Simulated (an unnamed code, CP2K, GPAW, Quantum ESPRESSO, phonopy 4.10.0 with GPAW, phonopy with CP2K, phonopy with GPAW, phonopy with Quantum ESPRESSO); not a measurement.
# SnCl2 (P-3m1): frozen phonons in the unit cell, part 2 of 3

Is this structure of SnCl2 (P-3m1) stable at the zone centre, and do the programs agree?

unnamed code; DFT LDA, scalar-relativistic, plane waves, PAW (first level; the others are named where they enter).

So far. Step 4 (Relaxing the cell and atoms): Little changed from the start: no atom moved by 0.005 Å and no cell edge by 0.1 %. Step 5 (Tight relaxation): Little changed from the start: no atom moved by 0.005 Å and no cell edge by 0.1 %.

## (6) Reference phonons by linear response

Linear response needs no supercell and no finite shift, so it serves as the reference. The response to a field is asked too, for the Born charges and infrared strengths.

File input.yaml:

```yaml
crystal:
  lattice:
    - [4.1359134386, 0.0, 0.0]
    - [-2.0679567193, 3.5818061056, 0.0]
    - [0.0, 0.0, 29.2]
  atoms:
    - { symbol: Sn, position: [0.0, 0.0, 0.3424657534] }
    - { symbol: Cl, position: [0.3333333333, 0.6666666667, 0.3934220524] }
    - { symbol: Cl, position: [0.6666666667, 0.3333333333, 0.2915094544] }
  periodic: [true, true, false]
kpoints:
  mp_grid: { grid: [6, 6, 1] }
hamiltonian:
  xc: lda
scf:
  occupations: { method: fixed }
output:
  eigenvalues: true
phonons:
  method: dfpt
  dielectric: true
```

Run with:

```
> dft run input.yaml --threads 2 --pin off --max-ram 5120MiB --backend cpu --events-out ev --progress --plain --runs-dir out
```

Numbers of over 12 decimals in the logs are rounded to 6 here.

Output:

```text
Warning: phonons.dielectric: true without phonons.rigid_motions: the static dielectric tensor ε⁰ will be withheld (ε∞, Z* and the rows of modes are given); for a crystal or a slab, whose only rigid motions are the translations, set phonons.rigid_motions: translations
Warning: crystal.symmetry: narrowed to the stabiliser of the run's FFT grids — unitary ops 12 → 6. A phonons.method: dfpt run fills in the rows of the dynamical matrix that it does not solve by its symmetry operations, which is exact only for operations that map its FFT grids onto themselves: filled in by any other, the frequencies could depend on the order in which like atoms are typed, or, by more than the grids' own error, on where the crystal sits among the grids' points. Excluded: 6 operations. The run can therefore solve more perturbations, solve them on more k-points, or both, and cost more. [rest of the remark cut]
[...]
Crystal: 3 atoms, lattice volume = 432.570 Å³
Basis set: ecut = 420 eV, 8305 PW (Γ), exchange–correlation on 60×60×400 points (8 copies of the dense FFT grid, shifted against one another)
Bands: 18, of which v1, the nominal top of the filled ones, is band 14 counted from 1 (13 counted from 0)
Symmetry: 12 space group operations
k-points: 13 of 36 (irreducible under 2 space group operations, time reversal used)
[...]
SCF iter   1: F=—  HF=-7970.285800 eV  |F-HF|=—  |Δ(HF+E_count)|=         —  Δρ=2.81e-3  dr2=4.44e-2  ethr=1.77e-3  ⟨swp⟩=6.5  Hψ=1311  notcnv=0  defer=21
[...]
SCF iter   9: F=-7970.270768 eV  HF=-7970.270768 eV  |F-HF|=1.13e-10  |Δ(HF+E_count)|=   1.09e-9  Δρ=7.18e-8  dr2=1.63e-11  ethr=1.00e-12  ⟨swp⟩=24.8  Hψ=2599  notcnv=0
SCF 1 converged in 9 iterations: F = -7970.270768 eV  dr2 = 1.63e-11
[...]
DFPT response loops at Γ: preconditioner auto → none (the input reference at scf.mixing.eps_inf says where Resta's filter doesn't serve); β = 0.50; Broyden in place of MSR1
── the response to a field inside a basis, on 6×6×1 k-points: an SCF that follows is theirs, and a resumed run solves both again ──
Bands: 15, of which v1, the nominal top of the filled ones, is band 14 counted from 1 (13 counted from 0)
k-points: 12 of 36 (irreducible under 2 space group operations, time reversal used)
[...]
Eigensolver: Dense (12 Hₖ)
SCF iter   1: F=—  HF=-7970.267767 eV  |F-HF|=—  |Δ(HF+E_count)|=         —  Δρ=4.62e-5  dr2=1.83e-6  ethr=1.00e-1
[...]
SCF iter   3: F=-7970.267768 eV  HF=-7970.267768 eV  |F-HF|=3.54e-9  |Δ(HF+E_count)|=   1.97e-7  Δρ=8.11e-7  dr2=4.61e-9  ethr=1.59e-9
SCF 1 converged in 3 iterations: F = -7970.267768 eV  dr2 = 4.61e-9
[...]
SCF converged after 9 iterations
Free energy (F): -7970.270768 eV
[...]
Internal energy: -7970.270768 eV  (E = F + TS)
E sigma→0 (E₀):  -7970.270768 eV
Fermi energy:    -6.710955 eV
[...]
--- Band table (eV; the first three rows and the last of 13) ---
  k-point 0: bands = [... 10 lower, -8.9253, -8.9253, -8.7812, -7.5434, -4.6121, -2.7189, -2.7189, -0.5107]
  k-point 1: bands = [... 10 lower, -9.1990, -8.8164, -8.7624, -7.1328, -3.9933, -2.9588, -2.4611, -0.1673]
  k-point 2: bands = [... 10 lower, -9.4947, -8.8272, -8.7602, -7.0366, -3.6534, -2.1877, -2.0651, -0.0295]
  k-point 12: bands = [... 10 lower, -9.6647, -8.9532, -8.7282, -6.8852, -3.0778, -2.2524, -1.8873, 0.1813]
--- Phonons (Γ-DFPT): 6 representative perturbations + reference, on 13 of 36 k-points (Σ response iterations 28) ---
  ASR residual: 2.621e-4 → 0.000e0 eV/Å²; symmetrization residual: 3.075e-5 eV/Å²
  The last average, over the group as it would stand without the narrowing to the FFT grids, took up to 1.651e-5 eV/Å² of the zone centre's force constants
  ASR residual per site (eV/Å²): 2.62e-4 3.04e-5 3.06e-5
  Γ frequencies (cm⁻¹): 0.00 0.00 0.00 70.82 70.82 152.99 152.99 176.88 211.88
  ε∞ (high-frequency dielectric tensor):
        1.799312    -0.000000     0.000000
       -0.000000     1.799312    -0.000000
        0.000000    -0.000000     1.142369
  α∞ (the layer's polarisability for a field applied outside it; Å, Gaussian; ε∞ is over the cell's 29.200 Å):
        1.857331    -0.000000     0.000000
       -0.000000     1.857331    -0.000000
        0.000000    -0.000000     0.330818
  ε⁰ (static dielectric tensor): not given — the deck does not say what the cell's rigid motions are, and on a molecule in a box or a wire the rigid rotations would enter the sum over the modes at Γ. For a crystal or a slab, whose only rigid motions are the translations, set phonons.rigid_motions: translations.
  Born effective charges Z* (e; rows j = field, columns β = displacement):
    site 0:
         4.20606   -0.00000    0.00000
        -0.00000    4.20606    0.00000
         0.00000   -0.00000    0.48522
    site 1:
        -2.10303    0.00000   -0.00000
         0.00000   -2.10303   -0.00000
        -0.00000    0.00000   -0.24261
    site 2:
        -2.10303    0.00000   -0.00000
         0.00000   -2.10303   -0.00000
        -0.00000    0.00000   -0.24261
  Z* charge neutrality: 2.265e-3 e pre-enforcement
  solved inside a basis spanned on kpoints, on 6×6×1 k-points, its susceptibility summed on 10×10×1: ε∞ is read to err by 3.2e-3, Z* by 1.7e-2 e (field_mesh: kpoints solves on kpoints); Z* is corrected for what the basis lacks
  optical modes at Γ without the LO–TO term, one row a degenerate level:
      ω (cm⁻¹)  modes    IR ((D/Å)²/amu)
         70.82      2            18.3895
        152.99      2             0.0000
        176.88      1             0.0000
        211.88      1             0.1224
```

Run time: 95 s. Hardware: 2 threads of Arm Neoverse V1, shared host; peak memory 1.1 GiB; 3.1 min of CPU time.

Numbers from this step:

| Item | Value |
| --- | --- |
| sum-rule residual before enforcement | 2.62e-4 eV/Å² |
| miss of the charge sum rule | 0.002265 e |
| estimated error of the dielectric tensor | 0.003180 |
| estimated error of the Born charges | 0.01665 e |
| highest optical zone-centre mode (no LO-TO term) | 211.9 cm⁻¹ |
| lowest optical zone-centre mode | 70.82 cm⁻¹ |
| mean high-frequency dielectric constant | 1.580 |
| largest Born charge in size (third of the trace) | 2.966 e |

No LO-TO term; unit eigenvectors of the mass-weighted matrix. Modes at Γ, with each element's share of the kinetic energy:

```csv
mode,frequency (cm⁻¹),Sn %,Cl %
1,0.0,63,37
2,0.0,63,37
3,0.0,63,37
4,70.8,37,63
5,70.8,37,63
6,153.0,0,100
7,153.0,0,100
8,176.9,0,100
9,211.9,37,63
```

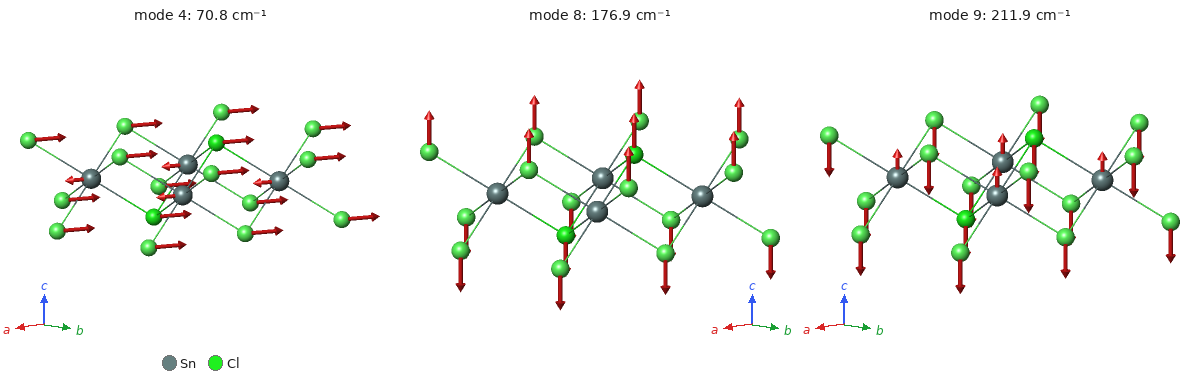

Displacement patterns of modes 4, 8 and 9 at Γ; arrows are exaggerated. Some periodic images of atoms are drawn too.

Transverse modes. Lines of the infrared spectrum (strongest = 100):

```csv
position (cm⁻¹),label,"IR intensity ((D/Å)²/amu), degenerate modes summed, relative"
71,Eu,100
153,Eg,0.0
177,A1g,0.0
212,A2u,0.7
```

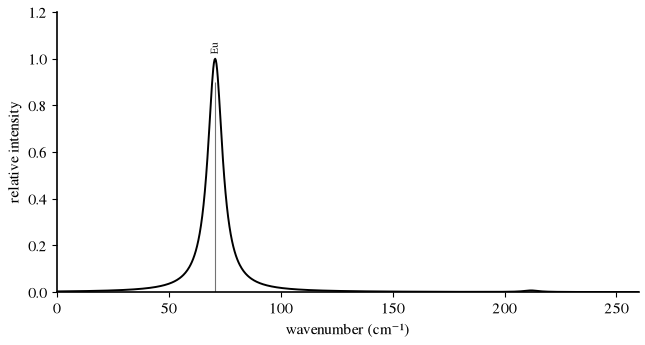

The infrared spectrum, broadened with Lorentzians of width 8 cm⁻¹; bars mark the lines.

The lowest optical mode at Γ lies at 71 cm⁻¹.

## (7) The level's own cell, GPAW LDA

A level has its own equilibrium cell, which is sought here; levels that aren't relaxed below take the first one's cell. Plane waves don't move with the atoms and converge with the cutoff; the PAW setups add fixed atomic parts.

This step: DFT LDA, scalar-relativistic, plane waves, GPAW PAW setups (GPAW 26.7.0).

File relax.py:

```python
import os
import numpy as np
from ase.io import read, write
from gpaw import GPAW, PW, FermiDirac
from ase.constraints import FixSymmetry
from ase.optimize import BFGS
from ase.filters import FrechetCellFilter

def calculator(label):
    return GPAW(mode=PW(650), xc='LDA', kpts={'size': (6, 6, 1), 'gamma': True}, occupations=FermiDirac(0.01),
                convergence={'forces': 1e-4, 'density': 1e-7}, maxiter=200, txt=label + '.txt')

atoms = read('POSCAR')
atoms.set_constraint(FixSymmetry(atoms, symprec=1e-3))
atoms.calc = calculator('relax')
opt = BFGS(FrechetCellFilter(atoms, mask=[1, 1, 0, 0, 0, 1]), trajectory='relax.traj')
if not opt.run(fmax=0.002, steps=80):
    raise RuntimeError('relaxation not converged')
print('cell', atoms.cell.cellpar().round(4), 'volume per atom', round(atoms.get_volume() / len(atoms), 4))
```

File POSCAR:

```
Sn Cl
 1.0000000000000000
     4.1359134385575906    0.0000000000000000    0.0000000000000000
    -2.0679567192787953    3.5818061056443233    0.0000000000000000
     0.0000000000000000    0.0000000000000000   29.1999999999999993
 Sn  Cl 
   1   2
Direct
  0.0000000000000000  0.0000000000000000  0.3424657533999999
  0.3333333333333333  0.6666666666666666  0.3934220523788639
  0.6666666666666665  0.3333333333333333  0.2915094544211359
```

Run with:

```
> mpirun -n 2 gpaw python relax.py
```

Output:

```text
[clock times left out]
Step          Energy          fmax
BFGS:    0      -11.873239        0.026155
BFGS:    1      -11.873253        0.023343
BFGS:    2      -11.873281        0.006513
BFGS:    3      -11.873276        0.006442
BFGS:    4      -11.873240        0.000630
cell [  4.1262   4.1262  29.2     90.      90.     120.    ] volume per atom 143.5157
cell [  4.1262   4.1262  29.2     90.      90.     120.    ] volume per atom 143.5157
```

Step by step:

```csv
step,energy less that of the first step (eV),largest force (eV/Å),volume (Å³)
1,0.0000,0.0107,432.57
2,0.0000,0.0087,432.46
3,0.0000,0.0065,431.65
4,0.0000,0.0064,431.63
5,0.0000,0.0006,430.55
```

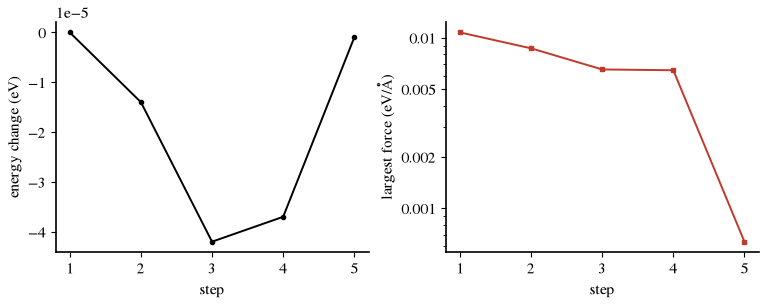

Energy and largest force along the relaxation.

```csv
cell as run,before,after,change
a (Å),4.136,4.126,-0.2 %
b (Å),4.136,4.126,-0.2 %
```

The relaxed structure:

```
Sn Cl
1.0
     4.12623    0.00000    0.00000
    -2.06312    3.57342    0.00000
     0.00000    0.00000   29.20000
Sn Cl
1 2
Direct
  0.00000 0.00000 0.34247
  0.33333 0.66667 0.39356
  0.66667 0.33333 0.29138
```

Numbers from this step:

| Quantity | Value |
| --- | --- |
| area per atom | 4.915 Å² |

The cutoff is raised for this step, since the stress converges more slowly than the forces and a low one would shrink the cell.

## (8) Forces on displaced atoms, GPAW LDA (own cell)

At the zone centre all cells move alike, so single atoms of the unit cell are moved, by 0.01 Å along the few directions that symmetry leaves unlike. In this tall cell the chosen directions point almost along c, so the in-plane shifts are only some thousandths of an Å and the in-plane and shear modes carry more noise.

File forces.py:

```python
import os
import numpy as np
from ase.io import read, write
from gpaw import GPAW, PW, FermiDirac
from glob import glob
from ase.parallel import parprint, world

def calculator(label):
    return GPAW(mode=PW(500), xc='LDA', kpts={'size': (6, 6, 1), 'gamma': True}, occupations=FermiDirac(0.01),
                convergence={'forces': 1e-4, 'density': 1e-7}, maxiter=200, txt=label + '.txt')

forces = []
for name in sorted(glob('POSCAR-*')):
    atoms = read(name, format='vasp')
    atoms.calc = calculator(name.replace('POSCAR', 'disp'))
    forces.append(atoms.get_forces())
    parprint(name, 'energy', round(atoms.get_potential_energy(), 6), 'eV  largest force', round(float(abs(forces[-1]).max()), 5), 'eV/A', flush=True)
if world.rank == 0:
    np.save('forces.npy', np.array(forces))
```

File POSCAR:

```
Sn Cl
 1.0000000000000000
     4.1262319804230492    0.0000000000000000    0.0000000000000000
    -2.0631159902115250    3.5734217169541358    0.0000000000000000
     0.0000000000000000    0.0000000000000000   29.1999999999999957
 Sn  Cl 
   1   2
Direct
  0.0000000000000000  0.0000000000000000  0.3424658000000001
  0.3333333333333333  0.6666666666666666  0.3935557500000000
  0.6666666666666666  0.3333333333333333  0.2913758500000000
```

File displace.py:

```python
import phonopy
from phonopy.interface.calculator import read_crystal_structure, write_supercells_with_displacements

cell, info = read_crystal_structure('POSCAR', interface_mode='vasp')
ph = phonopy.Phonopy(cell, supercell_matrix=[1, 1, 1], primitive_matrix='P')
ph.generate_displacements(distance=0.01)
write_supercells_with_displacements('vasp', ph.supercell, ph.supercells_with_displacements)
ph.save('phonopy_disp.yaml')
print(len(ph.supercells_with_displacements), 'displaced supercells of', len(ph.supercell), 'atoms')
```

Run with:

```
> python displace.py
> mpirun -n 2 gpaw python forces.py
```

Output:

```text
POSCAR-001 energy -11.836505 eV  largest force 0.07194 eV/A
POSCAR-002 energy -11.836671 eV  largest force 0.03822 eV/A
POSCAR-003 energy -11.836671 eV  largest force 0.03829 eV/A
```

Worked out from the results:

* net force left over, by displaced cell: 2.00e-5, 8.00e-5, 5.00e-5 eV/Å

The largest force components lie between 0.038 and 0.072 eV/Å.

## (9) From forces to phonons, GPAW LDA (own cell)

Forces over shifts give the constants, symmetry fills in the rest, and the drift of the forces is removed so that the acoustic modes vanish at Γ.

File phonons.py:

```python
import numpy as np
import phonopy

ph = phonopy.load('phonopy_disp.yaml', produce_fc=False, is_nac=False)
f = np.load('forces.npy')
ph.forces = f - f.mean(axis=1, keepdims=True)
ph.produce_force_constants()
ph.symmetrize_force_constants()
ph.run_qpoints([[0, 0, 0]])
print('THz', np.round(ph.qpoints.frequencies[0], 3))
ph.set_irreps([0, 0, 0], degeneracy_tolerance=0.05)
ph.show_irreps()
```

Run with:

```
> python phonons.py
```

Output:

```text
THz [-0.     0.     0.     2.127  2.127  4.571  4.571  5.312  6.326]

-------------------------------
  Irreducible representations
-------------------------------
q-point: [0. 0. 0.]
Point group: -3m
Point group at q-point: -3m

Original rotation matrices:

     1         2         3         4         5         6
 --------  --------  --------  --------  --------  --------
  1  0  0  -1  0  0   0 -1  0   0  1  0  -1  1  0   1 -1  0
  0  1  0   0 -1  0   1 -1  0  -1  1  0  -1  0  0   1  0  0
  0  0  1   0  0 -1   0  0  1   0  0 -1   0  0  1   0  0 -1

     7         8         9        10        11        12
 --------  --------  --------  --------  --------  --------
  0  1  0   0 -1  0   1 -1  0  -1  1  0  -1  0  0   1  0  0
  1  0  0  -1  0  0   0 -1  0   0  1  0  -1  1  0   1 -1  0
  0  0 -1   0  0  1   0  0 -1   0  0  1   0  0 -1   0  0  1

Transformation matrix:

 1.000 -0.000  0.000
 0.000  1.000  0.000
 0.000  0.000  1.000

Rotation matrices after transformation matrix:

     E         i        C3        S6        C3        S6
 --------  --------  --------  --------  --------  --------
  1  0  0  -1  0  0   0 -1  0   0  1  0  -1  1  0   1 -1  0
  0  1  0   0 -1  0   1 -1  0  -1  1  0  -1  0  0   1  0  0
  0  0  1   0  0 -1   0  0  1   0  0 -1   0  0  1   0  0 -1

    C2'       sgd       C2'       sgd       C2'       sgd
 --------  --------  --------  --------  --------  --------
  0  1  0   0 -1  0   1 -1  0  -1  1  0  -1  0  0   1  0  0
  1  0  0  -1  0  0   0 -1  0   0  1  0  -1  1  0   1 -1  0
  0  0 -1   0  0  1   0  0 -1   0  0  1   0  0 -1   0  0  1

Character table:

  1 (  -0.000): Not found. Try adjusting tolerance value in IRREPS.
    ( 3,   0.0) ( 3, 180.0) ( 0,   0.0) ( 0,   0.0) ( 0,   0.0) ( 0,   0.0)
    ( 1, 180.0) ( 1,   0.0) ( 1, 180.0) ( 1,   0.0) ( 1, 180.0) ( 1,   0.0)

  4 (   2.127): Eu
    ( 2,   0.0) ( 2, 180.0) ( 1, 180.0) ( 1,   0.0) ( 1, 180.0) ( 1,   0.0)
    ( 0,   0.0) ( 0,   0.0) ( 0,   0.0) ( 0,   0.0) ( 0,   0.0) ( 0,   0.0)

  6 (   4.571): Eg
    ( 2,   0.0) ( 2,   0.0) ( 1, 180.0) ( 1, 180.0) ( 1, 180.0) ( 1, 180.0)
    ( 0,   0.0) ( 0,   0.0) ( 0,   0.0) ( 0,   0.0) ( 0,   0.0) ( 0,   0.0)

  8 (   5.312): A1g
    ( 1,   0.0) ( 1,   0.0) ( 1,   0.0) ( 1,   0.0) ( 1,   0.0) ( 1,   0.0)
    ( 1,   0.0) ( 1,   0.0) ( 1,   0.0) ( 1,   0.0) ( 1,   0.0) ( 1,   0.0)

  9 (   6.326): A2u
    ( 1,   0.0) ( 1, 180.0) ( 1,   0.0) ( 1, 180.0) ( 1,   0.0) ( 1, 180.0)
    ( 1, 180.0) ( 1,   0.0) ( 1, 180.0) ( 1,   0.0) ( 1, 180.0) ( 1,   0.0)
```

Numbers from this step:

```
highest optical zone-centre mode (no LO-TO term) : 211 cm⁻¹
lowest optical zone-centre mode                  : 70.96 cm⁻¹
```

No LO-TO term; unit eigenvectors of the mass-weighted matrix. The modes at Γ (shares of kinetic energy by element, %):

```csv
mode,frequency (cm⁻¹),Sn %,Cl %
1,0.0,63,37
2,0.0,63,37
3,0.0,63,37
4,71.0,37,63
5,71.0,37,63
6,152.5,0,100
7,152.5,0,100
8,177.2,0,100
9,211.0,37,63
```

The highest optical mode goes from 211.9 cm⁻¹ in the first level to 211.0 cm⁻¹, in a cell 0.5 % smaller.

## (10) The two compared: unnamed-code LDA and GPAW LDA 500 (own cell)

Modes are matched by rank at each shared wavevector, so modes of unlike symmetry can be paired where their order differs.

Worked out from the results:

| Item | Value |
| --- | --- |
| root-mean-square difference | 0.49 cm⁻¹ |
| largest difference | 0.88 cm⁻¹ |

Mode numbers are those of the first run; the acoustic modes at Γ are left out. Frequencies side by side, by row:

```csv
q (reciprocal lattice),mode,unnamed-code LDA (cm⁻¹),GPAW LDA 500 (own cell) (cm⁻¹)
0 0 0,4,70.82,70.96
0 0 0,5,70.82,70.96
0 0 0,6,153,152.5
0 0 0,7,153,152.5
0 0 0,8,176.9,177.2
0 0 0,9,211.9,211
```

The largest difference on the solved modes is 0.88 cm⁻¹, 0.42 % of the first level's highest frequency.

## (11) The level's own cell, Quantum ESPRESSO LDA

A level has its own equilibrium cell, which is sought here; levels that aren't relaxed below take the first one's cell. Plane waves with PseudoDojo NC potentials: the basis doesn't move with the atoms and converges with the cutoff.

This step: DFT LDA, scalar-relativistic, plane waves, PseudoDojo norm-conserving pseudopotentials (Quantum ESPRESSO 7.5).

File relax.py:

```python
import os
import numpy as np
from ase.io import read, write
from ase.calculators.espresso import Espresso, EspressoProfile
from ase.constraints import FixSymmetry
from ase.optimize import BFGS
from ase.filters import FrechetCellFilter

def calculator(label):
    return Espresso(profile=EspressoProfile(command='mpirun -n 2 pw.x -nk 2', pseudo_dir=os.path.abspath('pseudo')), directory=label,
                    pseudopotentials={'Sn': 'Sn.upf', 'Cl': 'Cl.upf'}, kpts=(6, 6, 1),
                    input_data=dict(ecutwfc=75.0, ecutrho=300.0, occupations='smearing', smearing='gaussian', degauss=0.002, conv_thr=1e-10,
                                    mixing_beta=0.7, electron_maxstep=200, tprnfor=True, tstress=True))

atoms = read('POSCAR')
atoms.set_constraint(FixSymmetry(atoms, symprec=1e-3))
atoms.calc = calculator('relax')
opt = BFGS(FrechetCellFilter(atoms, mask=[1, 1, 0, 0, 0, 1]), trajectory='relax.traj')
if not opt.run(fmax=0.002, steps=80):
    raise RuntimeError('relaxation not converged')
print('cell', atoms.cell.cellpar().round(4), 'volume per atom', round(atoms.get_volume() / len(atoms), 4))
```

File POSCAR:

```
Sn Cl
 1.0000000000000000
     4.1359134385575906    0.0000000000000000    0.0000000000000000
    -2.0679567192787953    3.5818061056443233    0.0000000000000000
     0.0000000000000000    0.0000000000000000   29.1999999999999993
 Sn  Cl 
   1   2
Direct
  0.0000000000000000  0.0000000000000000  0.3424657533999999
  0.3333333333333333  0.6666666666666666  0.3934220523788639
  0.6666666666666665  0.3333333333333333  0.2915094544211359
```

Run with:

```
> python relax.py
```

Output:

```text
[clock times left out]
Step          Energy          fmax
BFGS:    0    -3033.385457        0.005867
BFGS:    1    -3033.385459        0.005391
BFGS:    2    -3033.385464        0.002781
BFGS:    3    -3033.385464        0.002913
BFGS:    4    -3033.385469        0.003176
BFGS:    5    -3033.385470        0.001852
cell [  4.1345   4.1345  29.2     90.      90.     120.    ] volume per atom 144.0882
```

Hardware: 2 MPI ranks.

Little changed from the start: no atom moved by 0.005 Å and no cell edge by 0.1 %.

Numbers from this step:

```yaml
area_per_atom: 4.935 Å²
```

The cutoff is raised for this step, since the stress converges more slowly than the forces and a low one would shrink the cell.

(Continued in part 3 of 3.)

[Host names and launcher messages were left out of these logs when they were recorded.]

[Logs are printed without paths, hosts, clocks, repeated set-up lines and the standing remarks that a program may print on its own settings, such as how far it seeks lower states.]

[Hosts, paths, dates, database ids (printed as entryN), source tags and the programs' standing remarks are cut or masked in the printed files.]
